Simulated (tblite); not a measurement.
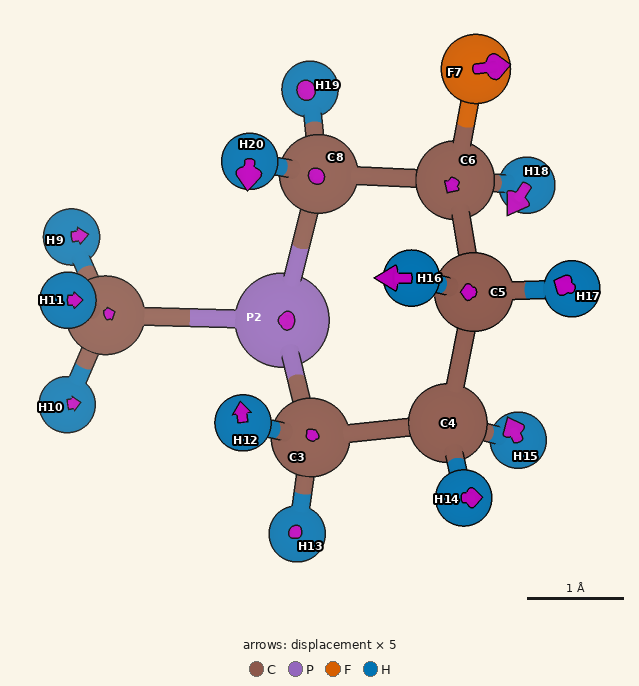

A relaxation of C6H12FP. The starting structure is drawn; purple arrows show the displacements, magnified 5 times. The two geometries are superimposed by the best rigid fit.

Style: ball-and-stick. Shown at a tilt.

Method: tblite, GFN2-xTB geometry optimisation, gas phase. 

> Describe the change and its energy.

The atom that moves furthest after the best rigid fit is the F atom (0.10 Å). By element the largest moves are F 0.10 Å, H 0.09 Å, P 0.04 Å, C 0.04 Å. Among the contacts that change: C–F 1.367 → 1.389 Å, C–C 1.541 → 1.519 Å, C–P 1.839 → 1.862 Å, C–H 1.107 → 1.093 Å. Among the angles between lasting bonds that change: C–P–C 97.9° → 94.9°, C–C–C 114.2° → 111.7°, H–C–H 105.4° → 107.8°. After 35 geometry steps the energy has fallen by 7.61 kJ/mol.
